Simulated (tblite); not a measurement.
# A workflow on C4H5BO (SMILES B/C=C1\C=CO1)

Wanted: a structure relaxation (GFN1-xTB), then vibrational wavenumbers, then the response to a field, then molecular dynamics (GFN1-xTB) of C4H5BO. 

The calculation is run with tblite 0.8.0.

12 further runs of the same task are left out: 2 that didn't finish, 10 set aside as unsound or not needed.

### Step 1. The system as given

The species is C4H5BO (11 atoms), meant as a singlet with charge 0. SMILES: `B/C=C1\C=CO1`. Geometry: relaxed at GFN2-xTB. The run starts from this shape.

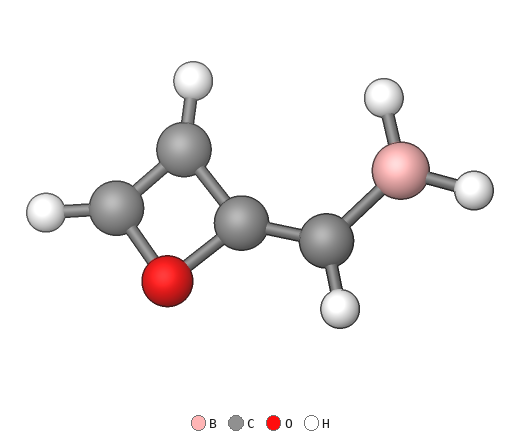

Viewed from a chosen angle; boron pink, carbon grey, oxygen red, hydrogen white.

### Step 2. A geometry optimisation at GFN1-xTB (run 1)

molecule.sdf

```

     RDKit          3D

 11 12  0  0  0  0  0  0  0  0999 V2000
   -0.1858   -1.8834    1.0099 B   0  0  0  0  0  0  0  0  0  0  0  0
   -0.5016   -0.3794    1.0560 C   0  0  0  0  0  0  0  0  0  0  0  0
   -0.1399    0.4667    0.0919 C   0  0  0  0  0  0  0  0  0  0  0  0
    0.5570    0.4949   -1.1982 C   0  0  0  0  0  0  0  0  0  0  0  0
    0.3081    1.8141   -1.2109 C   0  0  0  0  0  0  0  0  0  0  0  0
   -0.3671    1.8606    0.0133 O   0  0  0  0  0  0  0  0  0  0  0  0
    0.3937   -2.3290    0.0993 H   0  0  0  0  0  0  0  0  0  0  0  0
   -0.5286   -2.5719    1.8889 H   0  0  0  0  0  0  0  0  0  0  0  0
   -1.0391    0.0636    1.8860 H   0  0  0  0  0  0  0  0  0  0  0  0
    1.0371   -0.2228   -1.8241 H   0  0  0  0  0  0  0  0  0  0  0  0
    0.4661    2.6867   -1.8122 H   0  0  0  0  0  0  0  0  0  0  0  0
  2  1  2  0
  3  2  1  0
  4  3  1  0
  5  4  1  0
  5  3  1  0
  6  5  1  0
  6  3  1  0
  7  1  1  0
  8  1  1  0
  9  2  1  0
 10  4  1  0
 11  5  1  0
M  CHG  2   1  -1   4   1
M  END
$$$$
```

job.py

```python
import json
import numpy as np
from tblite.interface import Calculator
from rdkit import Chem
from scipy.optimize import minimize

mol = Chem.MolFromMolFile("molecule.sdf", removeHs=False, sanitize=False)
symbols = [a.GetSymbol() for a in mol.GetAtoms()]
numbers = np.array([a.GetAtomicNum() for a in mol.GetAtoms()])
positions = mol.GetConformer().GetPositions() / 0.5291772

calc = Calculator("GFN1-xTB", numbers, positions, charge=0, uhf=0)
calc.set("verbosity", 0)
calc.set("accuracy", 0.1)
last, frames, energies, grads = [None], [], [], []

def fun(x):
    calc.update(x.reshape(-1, 3))
    last[0] = calc.singlepoint(last[0])
    return float(last[0].get('energy')), last[0].get('gradient').ravel()

def show(x):
    e, g = fun(x)
    frames.append(x.reshape(-1, 3).tolist())
    energies.append(e)
    grads.append(g.reshape(-1, 3).tolist())
    print(f"{len(energies) - 1:4d} {e:16.9f} {np.abs(g).max():12.3e} {np.linalg.norm(g):12.3e}")

print("step      energy/Eh       max grad     grad norm")
show(positions.ravel())
opt = minimize(fun, positions.ravel(), jac=True, method="BFGS", callback=show, options={"gtol": 0.0001, "maxiter": 500})
print("converged:", opt.success, "-", opt.message)
fun(opt.x)
wfn = last[0]
final = opt.x.reshape(-1, 3)
print("final geometry (angstrom)")
for s, p in zip(symbols, final * 0.529177210903):
    print(f"{s:<2} {p[0]:12.6f} {p[1]:12.6f} {p[2]:12.6f}")
print(f"Total energy: {wfn.get('energy') * 627.5095:.8f} kcal/mol")
eps = np.atleast_2d(wfn.get("orbital-energies")) * 27.211386
occ = np.atleast_2d(wfn.get("orbital-occupations"))
filled = occ.sum(axis=0) if eps.shape[0] == 1 else occ[0]
homo = np.nonzero(filled > 0.5)[0].max()
print("  MO   occupation   energy/eV")
for i in range(max(0, homo - 4), min(eps.shape[1], homo + 5)):
    print(f"{i + 1:4d} {filled[i]:10.4f} {eps[0, i]:12.4f}")
mu = wfn.get("dipole") * 2.541746
print(f"dipole: {np.linalg.norm(mu):.4f} D, components " + " ".join(f"{c:.4f}" for c in mu))
q = wfn.get("charges")
print("Charges:", " ".join(f"{s}{i + 1}={c:+.4f}" for i, (s, c) in enumerate(zip(symbols, q))))
out = {k: np.asarray(wfn.get(k)).tolist() for k in ("energy", "gradient", "charges", "dipole", "orbital-energies", "orbital-occupations")}
out.update(symbols=symbols, positions=(positions * 0.529177210903).tolist(), final=final.tolist(), frames=frames, step_energies=energies, grads=grads, success=bool(opt.success))
json.dump(out, open("results.json", "w"))
```

The run is started by

```console
python job.py
```

The log of the run:

```text
step      energy/Eh       max grad     grad norm
   0    -17.125994350    1.452e-02    2.377e-02
   1    -17.126341288    6.171e-03    1.183e-02
   2    -17.126473983    4.392e-03    5.996e-03
   3    -17.126509915    1.837e-03    3.928e-03
   4    -17.126531145    1.367e-03    3.046e-03
   5    -17.126545412    1.455e-03    2.861e-03
   6    -17.126559570    1.459e-03    2.509e-03
   7    -17.126568252    7.363e-04    1.998e-03
   8    -17.126574001    6.710e-04    1.477e-03
   9    -17.126576965    5.012e-04    1.084e-03
  10    -17.126578532    3.698e-04    8.176e-04
  11    -17.126579523    3.262e-04    7.250e-04
  12    -17.126580476    3.142e-04    7.385e-04
  13    -17.126581440    3.557e-04    7.336e-04
  14    -17.126582259    2.783e-04    6.202e-04
  15    -17.126582791    2.771e-04    4.591e-04
  16    -17.126583090    1.635e-04    3.573e-04
  17    -17.126583282    1.301e-04    3.098e-04
  18    -17.126583435    1.229e-04    2.755e-04
  19    -17.126583555    1.358e-04    2.371e-04
  20    -17.126583641    1.082e-04    2.028e-04
  21    -17.126583706    1.038e-04    1.882e-04
  22    -17.126583769    1.316e-04    1.853e-04
  23    -17.126583827    1.063e-04    1.639e-04
  24    -17.126583863    4.579e-05    1.123e-04
converged: True - Optimization terminated successfully.
final geometry (angstrom)
B     -0.191389    -1.863908     1.013703
C     -0.505502    -0.373688     1.061241
C     -0.136005     0.463322     0.085209
C      0.561871     0.487041    -1.204723
C      0.308513     1.807512    -1.209036
O     -0.365291     1.851325     0.012974
H      0.397344    -2.318720     0.089952
H     -0.530565    -2.578811     1.894358
H     -1.044483     0.061676     1.896772
H      1.046169    -0.231358    -1.838465
H      0.459238     2.695708    -1.802086
Total energy: -10747.09407670 kcal/mol
  MO   occupation   energy/eV
  11     2.0000     -13.5125
  12     2.0000     -12.8103
  13     2.0000     -12.5050
  14     2.0000     -12.3589
  15     2.0000     -11.8569
  16     0.0000      -8.9857
  17     0.0000      -6.6354
  18     0.0000      -4.5235
  19     0.0000      -3.3037
dipole: 1.8802 D, components 0.7515 0.6310 -1.6038
Charges: B1=+0.1884 C2=-0.1440 C3=+0.2948 C4=-0.1422 C5=+0.2426 O6=-0.4229 H7=-0.0924 H8=-0.0831 H9=+0.0566 H10=+0.0539 H11=+0.0484
```

Wall time 1.1 s (1 thread of Arm Neoverse N1, shared host).

Step by step:

```csv
step,energy from the first frame kept (eV),largest force (eV/Å)
0,0.0000,0.7710
1,-0.0094,0.3286
2,-0.0131,0.2330
3,-0.0140,0.1081
4,-0.0146,0.0799
5,-0.0150,0.0767
6,-0.0154,0.0763
7,-0.0156,0.0429
8,-0.0158,0.0406
9,-0.0159,0.0295
10,-0.0159,0.0205
11,-0.0159,0.0179
12,-0.0159,0.0178
13,-0.0160,0.0191
14,-0.0160,0.0165
15,-0.0160,0.0144
16,-0.0160,0.0085
17,-0.0160,0.0075
18,-0.0160,0.0068
19,-0.0160,0.0074
20,-0.0160,0.0059
21,-0.0160,0.0059
22,-0.0160,0.0074
23,-0.0160,0.0059
24,-0.0160,0.0025
```

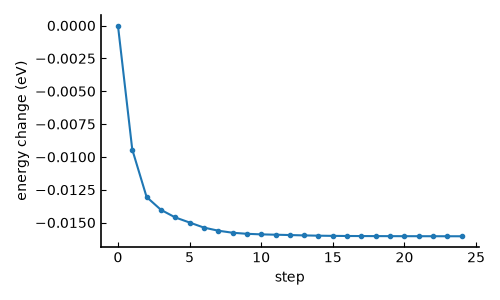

Energy along the run.

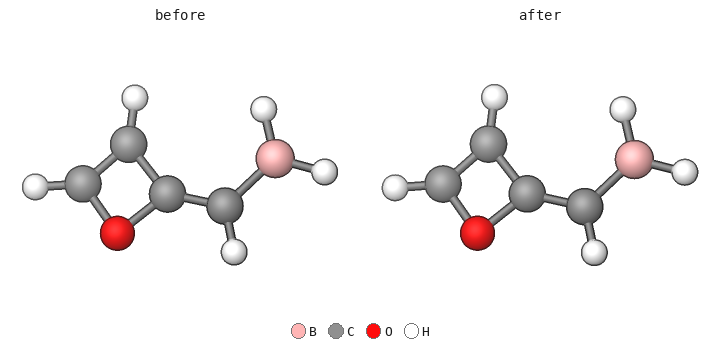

Before and after, at one scale.

After the run. Bond lengths: B1–C2 1.524 Å, C2–C3 1.338 Å, C3–C4 1.467 Å, C4–C5 1.345 Å, C3–O6 1.409 Å, C5–O6 1.396 Å, B1–H7 1.186 Å, B1–H8 1.184 Å, C2–H9 1.085 Å, C4–H10 1.073 Å, C5–H11 1.079 Å. Some angles: B1–C2–C3 122.2°, C2–C3–C4 141.5°, C2–C3–O6 127.5°, C4–C3–O6 90.9°, C3–C4–C5 85.9°, C4–C5–O6 96.8°, C3–O6–C5 86.3°, B1–C2–H9 121.2°, C3–C2–H9 116.6°, C2–B1–H7 120.1°. A long bond or contact: C3–C5 1.918 Å.

### Step 3. The harmonic vibrations at GFN1-xTB (run 2)

input.xyz

```xyz
11
start geometry
B     -0.191389    -1.863908     1.013703
C     -0.505502    -0.373688     1.061241
C     -0.136005     0.463322     0.085209
C      0.561871     0.487041    -1.204723
C      0.308513     1.807512    -1.209036
O     -0.365291     1.851325     0.012974
H      0.397344    -2.318720     0.089952
H     -0.530565    -2.578811     1.894358
H     -1.044483     0.061676     1.896772
H      1.046169    -0.231358    -1.838465
H      0.459238     2.695708    -1.802086
```

xtb_job.py

```python
import json
import numpy as np
from tblite.interface import Calculator
from tblite.interface import symbols_to_numbers
from ase.data import atomic_masses

symbols = list(map(str, np.loadtxt("input.xyz", skiprows=2, usecols=0, dtype=str, ndmin=1)))
numbers = np.array(symbols_to_numbers(symbols))
positions = np.loadtxt("input.xyz", skiprows=2, usecols=(1, 2, 3), ndmin=2) / 0.5291772

calc = Calculator("GFN1-xTB", numbers, positions, charge=0, uhf=0)
calc.set("verbosity", 0)
calc.set("accuracy", 0.1)
res = calc.singlepoint()
h = 0.01  # bohr
n = positions.size
H, D = np.zeros((n, n)), np.zeros((n, 3))
for a in range(n):
    g, d = [], []
    for sign in (1, -1):
        x = positions.ravel().copy()
        x[a] += sign * h
        calc.update(x.reshape(-1, 3))
        y = calc.singlepoint()
        g.append(y.get('gradient').ravel())
        d.append(y.get('dipole'))
    H[a], D[a] = (g[0] - g[1]) / (2 * h), (d[0] - d[1]) / (2 * h)
mass = np.repeat(atomic_masses[numbers], 3)
H = (H + H.T) / 2 / np.sqrt(np.outer(mass, mass))
# project out translations and rotations
com = positions - atomic_masses[numbers] @ positions / atomic_masses[numbers].sum()
T = [np.tile(v, len(numbers)) for v in np.eye(3)] + [np.cross(com, v).ravel() for v in np.eye(3)]
U, sv, _ = np.linalg.svd((np.array(T) * np.sqrt(mass)).T)
Q = U[:, (sv > 1e-3 * sv.max()).sum():]
w, V = np.linalg.eigh(Q.T @ H @ Q)
freq = np.sign(w) * np.sqrt(np.abs(w)) * 5140.487
inten = (((Q @ V).T / np.sqrt(mass)) @ D) ** 2
inten = inten.sum(axis=1) * 974.88
print(f"E = {res.get('energy'):.8f} Eh, max gradient {np.abs(res.get('gradient')).max():.2e} Eh/bohr")
print("mode   frequency/cm^-1   IR/(km/mol)")
for i, (v, s) in enumerate(zip(freq, inten), 1):
    print(f"{i:4d} {v:14.2f} {s:14.3f}")
zpe = freq[freq > 0].sum() / 2 / 219474.63
print(f"imaginary modes: {(freq < -10).sum()}, zero-point energy {zpe:.6f} Eh = {zpe * 2625.4996:.4f} kJ/mol")
out = {k: np.asarray(res.get(k)).tolist() for k in ("energy", "gradient", "charges", "dipole", "orbital-energies", "orbital-occupations")}
out.update(symbols=symbols, positions=(positions * 0.529177210903).tolist(), frequencies=freq.tolist(), intensities=inten.tolist(), zpe=zpe)
json.dump(out, open("results.json", "w"))
```

The run is started by

```console
python xtb_job.py
```

The log of the run:

```text
E = -17.12658386 Eh, max gradient 4.58e-05 Eh/bohr
mode   frequency/cm^-1   IR/(km/mol)
   1         139.70          0.861
   2         181.13          1.862
   3         216.32          3.376
   4         240.56          8.703
   5         440.83         11.313
   6         664.31         75.586
   7         693.45          4.920
   8         694.24         20.330
   9         788.69         14.191
  10         847.57          2.509
  11         859.11         21.826
  12         875.48        113.421
  13         924.29         18.584
  14         965.38          1.787
  15        1049.20         37.296
  16        1064.62         56.059
  17        1112.74         17.793
  18        1209.46         64.671
  19        1245.57         74.567
  20        1304.09        115.494
  21        1576.91        124.946
  22        1706.28        270.053
  23        2549.99        123.620
  24        2587.66        162.927
  25        3095.73          5.785
  26        3161.06          2.175
  27        3211.22          0.959
imaginary modes: 0, zero-point energy 0.076104 Eh = 199.8097 kJ/mol
```

Wall time 0.7 s (1 thread of Arm Neoverse N1, shared host).

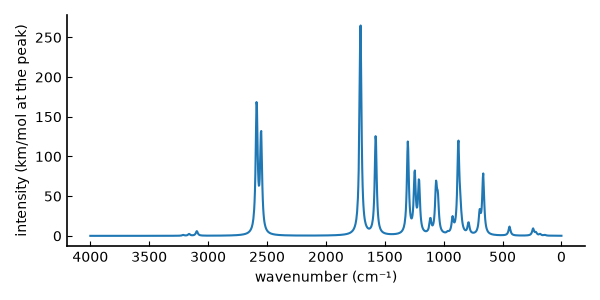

Harmonic infrared spectrum, unscaled, lines broadened by 10 cm⁻¹.

### Step 4. The polarisability at GFN1-xTB (run 3)

geom.xyz

```xyz
11

B     -0.191389    -1.863908     1.013703
C     -0.505502    -0.373688     1.061241
C     -0.136005     0.463322     0.085209
C      0.561871     0.487041    -1.204723
C      0.308513     1.807512    -1.209036
O     -0.365291     1.851325     0.012974
H      0.397344    -2.318720     0.089952
H     -0.530565    -2.578811     1.894358
H     -1.044483     0.061676     1.896772
H      1.046169    -0.231358    -1.838465
H      0.459238     2.695708    -1.802086
```

xtb_job.py

```python
import json
import numpy as np
from tblite.interface import Calculator
from tblite.library import ffi
from tblite.interface import symbols_to_numbers

symbols = list(map(str, np.loadtxt("geom.xyz", skiprows=2, usecols=0, dtype=str, ndmin=1)))
numbers = np.array(symbols_to_numbers(symbols))
positions = np.loadtxt("geom.xyz", skiprows=2, usecols=(1, 2, 3), ndmin=2) / 0.529177210903

def dipole(field):
    xtb = Calculator("GFN1-xTB", numbers, positions, charge=0, uhf=0)
    xtb.set("verbosity", 0)
    xtb.set("accuracy", 0.01)
    xtb.add("electric-field", ffi.new("double[3]", list(field)))
    return xtb.singlepoint()

F = 0.0005  # field step, atomic units
wfn = dipole([0.0, 0.0, 0.0])
alpha = np.array([(dipole(F * v).get('dipole') - dipole(-F * v).get('dipole')) / (2 * F) for v in np.eye(3)])
print(f"E = {wfn.get('energy'):.8f} Eh")
print("polarizability tensor (bohr^3)")
for row in alpha:
    print("".join(f"{v:12.4f}" for v in row))
w = np.linalg.eigvalsh((alpha + alpha.T) / 2)
print("principal values", np.round(w, 3), " isotropic %.3f" % w.mean())
out = {k: np.asarray(wfn.get(k)).tolist() for k in ("energy", "gradient", "charges", "dipole", "orbital-energies", "orbital-occupations")}
out.update(symbols=symbols, positions=(positions * 0.529177210903).tolist(), alpha=alpha.tolist())
json.dump(out, open("results.json", "w"))
```

The run is started by

```console
python xtb_job.py
```

The log of the run:

```text
E = -17.12658386 Eh
polarizability tensor (bohr^3)
     21.9788      2.7290    -10.6284
      2.7290     62.5613    -21.3072
    -10.6284    -21.3073     43.8075
principal values [16.719 33.964 77.665]  isotropic 42.783
```

It took 0.28 s on 1 thread of Arm Neoverse N1, shared host.

### Step 5. A short trajectory at GFN1-xTB (coupling 0.01 1/fs, Langevin dynamics, md temperature 300 K, start temperature 300 K) (run 4)

input.xyz, as its differences from that of step 3:

```diff
@@ -1,3 +1,3 @@
 11
-start geometry
+
 B     -0.191389    -1.863908     1.013703
```

xtb_job.py

```python
import json
import numpy as np
from ase.io import read
from tblite.ase import TBLite
from ase.units import Debye
from ase import units
from ase.md.velocitydistribution import MaxwellBoltzmannDistribution, Stationary, ZeroRotation
from ase.md.langevin import Langevin

molecule = read("input.xyz")
start = molecule.get_positions()

molecule.calc = TBLite(method="GFN1-xTB", charge=0, verbosity=0)
MaxwellBoltzmannDistribution(molecule, temperature_K=300, rng=np.random.default_rng(611))
Stationary(molecule)
ZeroRotation(molecule)
dyn = Langevin(molecule, timestep=0.25 * units.fs, temperature_K=300, friction=0.01 / units.fs, fixcm=False, rng=np.random.default_rng(611), trajectory="md.traj", logfile="-", loginterval=10)
dyn.run(600)
print(f"Potential energy: {molecule.get_potential_energy():.6f} eV")
print(f"Dipole: {np.linalg.norm(molecule.get_dipole_moment()) / Debye:.4f} D")
for a, q in zip(molecule, molecule.get_charges()):
    print(f"{a.symbol}{a.index + 1} {q:+.4f}")
print("Final positions (angstrom):")
for a in molecule:
    print(f"{a.symbol:<2} {a.x:12.6f} {a.y:12.6f} {a.z:12.6f}")
json.dump(dict(energy=molecule.get_potential_energy(), forces=molecule.get_forces().tolist(), dipole=molecule.get_dipole_moment().tolist(), charges=molecule.get_charges().tolist(),
               symbols=molecule.get_chemical_symbols(), start=start.tolist(), final=molecule.positions.tolist()), open("results.json", "w"))
```

The run is started by

```console
python xtb_job.py
```

The log of the run:

```text
Time[ps]      Etot[eV]     Epot[eV]     Ekin[eV]    T[K]
0.0000        -465.5836    -466.0381       0.4544   319.6
0.0025        -465.5010    -465.8855       0.3845   270.4
0.0050        -465.4484    -465.6961       0.2477   174.2
0.0075        -465.4843    -465.6309       0.1466   103.1
0.0100        -465.4871    -465.7169       0.2298   161.6
0.0125        -465.5198    -465.8238       0.3040   213.8
0.0150        -465.4635    -465.8622       0.3987   280.4
0.0175        -465.4727    -465.8251       0.3524   247.9
0.0200        -465.4643    -465.7545       0.2902   204.1
0.0225        -465.4305    -465.7028       0.2723   191.5
0.0250        -465.4412    -465.6702       0.2290   161.1
0.0275        -465.4164    -465.6917       0.2753   193.6
0.0300        -465.4262    -465.7375       0.3112   218.9
0.0325        -465.4372    -465.7364       0.2992   210.4
0.0350        -465.4174    -465.7185       0.3011   211.8
0.0375        -465.4611    -465.7220       0.2609   183.5
[... 37 lines of this table left out ...]
0.1325        -465.4243    -465.7353       0.3110   218.7
0.1350        -465.4204    -465.7162       0.2958   208.0
0.1375        -465.3932    -465.7350       0.3418   240.4
0.1400        -465.3569    -465.8029       0.4460   313.7
0.1425        -465.3663    -465.7642       0.3980   279.9
0.1450        -465.3826    -465.6553       0.2727   191.8
0.1475        -465.3545    -465.6260       0.2714   190.9
0.1500        -465.3145    -465.7355       0.4209   296.0
Potential energy: -465.735478 eV
Dipole: 1.9229 D
B1 +0.1801
C2 -0.1479
C3 +0.2946
C4 -0.1292
C5 +0.2346
O6 -0.4245
H7 -0.0882
H8 -0.0777
H9 +0.0583
H10 +0.0491
H11 +0.0507
Final positions (angstrom):
B     -0.106778    -1.920047     1.099745
C     -0.347953    -0.443477     1.029274
C     -0.075133     0.263941    -0.034827
C      0.516485     0.233042    -1.397716
C      0.484830     1.581236    -1.370727
O     -0.174619     1.657688    -0.126906
H      0.313085    -2.455372     0.156069
H     -0.345215    -2.360519     2.117768
H     -0.798893     0.038684     1.873142
H      0.944997    -0.567144    -1.999401
H      0.989151     2.453157    -1.834475
```

Wall time 5.1 s (1 thread of Arm Neoverse N1, shared host).

Step by step:

```csv
step,potential energy change (eV),largest force (eV/Å),temperature (K)
0,0.0000,0.0025,320
30,0.4072,2.9027,103
60,0.1759,1.4655,280
90,0.3352,2.3693,192
120,0.3006,2.3819,219
150,0.3161,2.6077,184
180,0.2219,2.5430,239
210,0.2497,2.4135,160
240,0.2222,2.2699,226
270,0.2929,2.0206,198
300,0.2142,1.6805,276
330,0.3084,3.9685,249
360,0.2404,1.8749,266
390,0.3842,4.4856,170
420,0.2476,2.3600,252
450,0.2745,2.9743,200
480,0.1892,1.9943,241
510,0.2530,2.9302,217
540,0.3219,2.7672,208
570,0.2739,2.2339,280
600,0.3026,2.7876,296
```

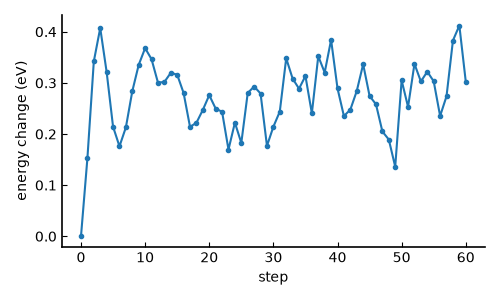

Energy along the run.

### Step 6. Results

| quantity | value |
| --- | --- |
| run 1, GFN1-xTB: total energy at the end | -17.12658 Eh |
| run 1, GFN1-xTB: dipole moment | 1.88 D |
| run 1, GFN1-xTB: HOMO energy | -11.86 eV |
| run 1, GFN1-xTB: LUMO energy | -8.99 eV |
| run 1, GFN1-xTB: HOMO–LUMO gap | 2.87 eV |
| run 2, GFN1-xTB: largest force on an atom | 0.003 eV/Å |
| run 2, GFN1-xTB: lowest harmonic wavenumber | 140 cm⁻¹ |
| run 2, GFN1-xTB: highest harmonic wavenumber | 3211 cm⁻¹ |
| run 2, GFN1-xTB: zero-point energy | 199.8 kJ/mol |
| run 3, GFN1-xTB: mean static polarisability | 42.8 bohr³ |
| run 4, GFN1-xTB: potential energy of the last frame | -17.11546 Eh |

**Reading.** The optimisation (run 1, GFN1-xTB) took 24 steps and changed the energy by -0.016 eV. All 27 modes (run 2, GFN1-xTB) are real, so the shape is a minimum at this level. Mulliken charges (run 2, GFN1-xTB) run from -0.42 on O6 to +0.29 on C3. Mulliken charges (run 4, GFN1-xTB) run from -0.42 on O6 to +0.29 on C3. The run spans only 150 fs, so it is not equilibrated: the temperature averages 229 K over its second half, against 320 K at the start, as kinetic energy flows into the vibrations of a start near a minimum.
